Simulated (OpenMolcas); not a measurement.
# AlH (SMILES [AlH]): BLYP/ANO-RCC-VDZP (DKH2)

What is the vertical ionisation energy of AlH at BLYP/ANO-RCC-VDZP (DKH2)? 

The calculation is run with OpenMolcas 26.06.

### Step 1. The molecule

AlH: 2 atoms, total charge 0, spin state singlet. SMILES: `[AlH]`. The coordinates come from a PBE0-D4/def2-TZVP relaxation.

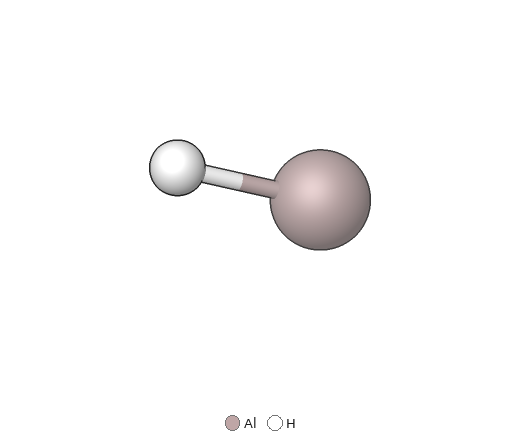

Viewed from a chosen angle; aluminium light grey, hydrogen white.

### Step 2. The energy at BLYP/ANO-RCC-VDZP (DKH2)

job.inp reads:

```
>>> EXPORT MOLCAS_PRINT=2

&gateway
  coord
  2
  bohr
  Al     0.00000000     0.00000000    -0.04845258
  H      0.00000000     0.00000000     3.09746899
  basis=ANO-RCC-VDZP
  group=NoSym

&seward
  relativistic=R02O02
  expert

&scf
  ksdft=BLYP
  prorbitals=1 1
```

Launch:

```bash
$ export MOLCAS_MEM=1860
$ pymolcas job.inp > job.log
```

Standard output:

```text
--- Start Module: gateway ---
[...]
--- Stop Module: gateway /rc=_RC_ALL_IS_WELL_ ---
--- Start Module: seward ---
[...]
 ###    WARNING:  EXPERT option is ON!                                       ###
 ###############################################################################
               SEWARD will generate:
[...]
      Basis functions           23
--- Stop Module: seward /rc=_RC_ALL_IS_WELL_ ---
[...]
--- Start Module: scf ---
[...]
       Convergence after   9 Iterations
[...]
::    Total KS-DFT energy                            -243.4272452651
[...]
      Total spin, S                                     0.0000000000
[...]
      Total electronic charge=   14.000000
      Total            charge=   -0.000000
[...]
      Dipole Moment (debye):
      Origin of the operator (angstrom)=    0.0000    0.0000    0.0343
                   X= -4.2662E-13               Y=  5.3267E-14               Z= -2.3998E-01           Total=  2.3998E-01
      Quadrupole Moment (debye*angstrom):
[...]
--- Stop Module: scf /rc=_RC_ALL_IS_WELL_ ---
[...]
```

It took 2.7 s on 1 thread of Arm Neoverse V1, shared host; peak memory 0.38 GiB.

### Step 3. The doublet cation, same level

job.inp reads:

```
* AlH Kohn-Sham DFT
&GATEWAY
Coord
2
bohr
Al     0.00000000     0.00000000    -0.04845258
H      0.00000000     0.00000000     3.09746899
Basis=ANO-RCC-VDZP
Group=NoSym
&SEWARD
Relativistic=R02O02
Expert
&SCF
UHF
Charge=1
Spin=2
KSDFT=BLYP
PrOrbitals=1 1
```

Launch:

```bash
$ export MOLCAS_MEM=1860
$ pymolcas job.inp > job.log
```

Standard output:

```text
--- Start Module: gateway ---
[...]
--- Stop Module: gateway /rc=_RC_ALL_IS_WELL_ ---
--- Start Module: seward ---
[...]
 ###    WARNING:  EXPERT option is ON!                                       ###
 ###############################################################################
               SEWARD will generate:
[...]
      Basis functions           23
--- Stop Module: seward /rc=_RC_ALL_IS_WELL_ ---
[...]
--- Start Module: scf ---
[...]
       Convergence after  14 Iterations
[...]
::    Total KS-DFT energy                            -243.1294784857
[...]
      Total spin, S                                     0.5029638251
[...]
      Total electronic charge=   13.000000
      Total            charge=    1.000000
[...]
      Dipole Moment (debye):
      Origin of the operator (angstrom)=    0.0000    0.0000    0.0343
                   X= -3.7541E-14               Y=  6.7655E-14               Z= -2.0883E-01           Total=  2.0883E-01
      Center of Charge (angstrom)
[...]
--- Stop Module: scf /rc=_RC_ALL_IS_WELL_ ---
[...]
```

Run time: 3.6 s. Hardware: 1 thread of Arm Neoverse V1, shared host; peak memory 0.38 GiB.

### Step 4. What came out

At BLYP/ANO-RCC-VDZP (DKH2):

| quantity | value |
| --- | --- |
| singlet AlH: total energy | -243.42725 Eh |
| singlet AlH: dipole moment | 0.24 D |
| singlet AlH: HOMO energy | -4.69 eV |
| singlet AlH: LUMO energy | -2.26 eV |
| singlet AlH: HOMO–LUMO gap | 2.43 eV |
| doublet cation: total energy | -243.12948 Eh |
| doublet cation: HOMO energy (highest over α and β) | -12.94 eV |
| doublet cation: LUMO energy (lowest over α and β) | -11.49 eV |
| doublet cation: ⟨S²⟩ | 0.756 |
| vertical ionisation energy (to the doublet cation) | 8.103 eV |

What this shows: Removing an electron at fixed nuclei costs 8.10 eV (782 kJ/mol). −ε(HOMO) before ionisation, 4.69 eV, is 3.41 eV below this ionisation energy.
